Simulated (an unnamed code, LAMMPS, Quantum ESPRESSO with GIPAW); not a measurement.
# From local structure to NMR parameters in Hf2Si11O26

The model is an amorphous hafnium silicate of 39 atoms, Hf2Si11O26, relaxed by DFT.

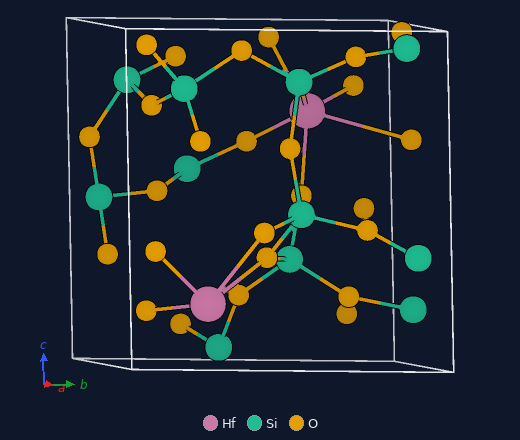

The relaxed model (hafnium pink, silicon teal, oxygen orange). Bonds to atoms that aren't drawn are left out. Some periodic images of atoms are drawn too.

```csv
atom,surroundings,further,mean bond (Å),bridge angle (°)
Hf1,Hf[6],next 7 Si (an anion bridges three),2.152,151
Hf2,Hf[7],next 9 Si (an anion bridges three) (a shared edge),2.216,158
Si3,Q4,"next 1 Hf, 4 Si (an anion bridges three) (a shared edge)",1.628,154
Si4,Q4,"next 2 Hf, 3 Si (an anion bridges three)",1.631,152
Si5,Q4,"next 1 Hf, 3 Si",1.624,138
Si6,Q4,"next 1 Hf, 4 Si (an anion bridges three) (a shared edge)",1.641,148
Si7,Q4,"next 2 Hf, 2 Si",1.643,152
Si8,Q4,"next 2 Hf, 3 Si (an anion bridges three)",1.644,160
Si9,Q4,"next 2 Hf, 3 Si (an anion bridges three)",1.646,146
Si10,Q4,"next 1 Hf, 4 Si (an anion bridges three)",1.644,144
Si11,Q4,"next 1 Hf, 3 Si",1.636,151
Si12,Q4,"next 1 Hf, 4 Si (an anion bridges three)",1.629,144
Si13,Q4,"next 2 Hf, 3 Si (an anion bridges three)",1.660,155
```

Q: Estimate the NMR parameters of these atoms (PBE; GIPAW shieldings, PAW field gradients).

To turn shieldings into shifts, lines fitted to measured solids are used. 29Si: δ = (307.6 − σ) / 1.246, zero at TMS, fitted to 11 measured sites in Al2Si2O5(OH)4, Al2SiO5, BaSiO3, Li2Si2O5, LiAlSi2O6, Mg3Si4O10(OH)2, Na2Si2O5, SiO2 and SrLi2SiO4 and others, with a scatter of 1.4 ppm (standard error over the points kept). Those crystals were relaxed in atoms and cell by the unnamed code on the PAW set used for this model (soft_1). The σ that goes into the line is σ_iso plus the shape term of a spherical sample, 7.5 ppm here. The silicon line rests on four-coordinate oxides alone. Of the shifts, some of 29Si (fitted from -108.5 to -68 ppm) lie beyond the fitted range, where the error can exceed the scatter.

σ_iso holds no macroscopic shape term. C_Q is for 177Hf.

```csv
atom,σ_iso (ppm),span (ppm),δ_iso (ppm),C_Q (MHz),η_Q
Hf1,5177,743,-,2347.5,0.94
Hf2,5237,1042,-,-3395.8,0.70
Si3,419.8,78.0,-96.1,-,-
Si4,434.2,74.5,-107.6,-,-
Si5,428.8,10.9,-103.3,-,-
Si6,428.4,58.3,-103.0,-,-
Si7,437.6,70.3,-110.4,-,-
Si8,436.4,122.2,-109.4,-,-
Si9,433.6,116.6,-107.1,-,-
Si10,427.1,37.1,-102.0,-,-
Si11,435.6,48.5,-108.8,-,-
Si12,430.2,23.2,-104.5,-,-
Si13,431.6,122.5,-105.5,-,-
```

A cell this small, quenched at 20 K/ps, samples local units but gives no reliable shares of them. The swapped cations sit on sites inherited from the quenched model, so the network has not adjusted to them beyond a local relaxation. Spin-orbit coupling is missing, which matters for the heavy atoms and their light neighbours. The response used a single k-point, (¼, ¼, ¼). In tests on three oxide cells of about 25 atoms that left errors of 1 to 3.5 ppm on Si and Al, under 1 ppm on B, Li and H and 5 to 12 ppm on O (r.m.s., against a shifted 2×2×2 mesh); other nuclei were not tested. Spans missed by up to 10 ppm on Si and Al and by tens of ppm on O, so none are given for anions.

Measured cost of this study's runs, whether or not they are used above (PBE, Hf2Si11O26, 39 atoms), on shared hosts:

| program | run | k-mesh | cutoff | hardware | wall time |
| --- | --- | --- | --- | --- | --- |
| unnamed code | SCF and fields at the nuclei | 2×2×2 | 420 eV | 4 threads of Arm Neoverse V2 | 20 s |

Each time is that of one step. Some steps read the files of earlier runs, which need not all be listed here.

[Logs are printed without paths, hosts, clocks, repeated set-up lines and the standing remarks that a program may print on its own settings, such as how far it seeks lower states.]

[Hosts, paths, dates, database ids (printed as entryN), source tags and the programs' standing remarks are cut or masked in the printed files.]

[Where a shifted k mesh is named, it is that of the shielding runs; field gradients and relaxations by the unnamed code can have run on the unshifted mesh.]

[This study's Quantum ESPRESSO runs used a patched development version (8.0dev).]
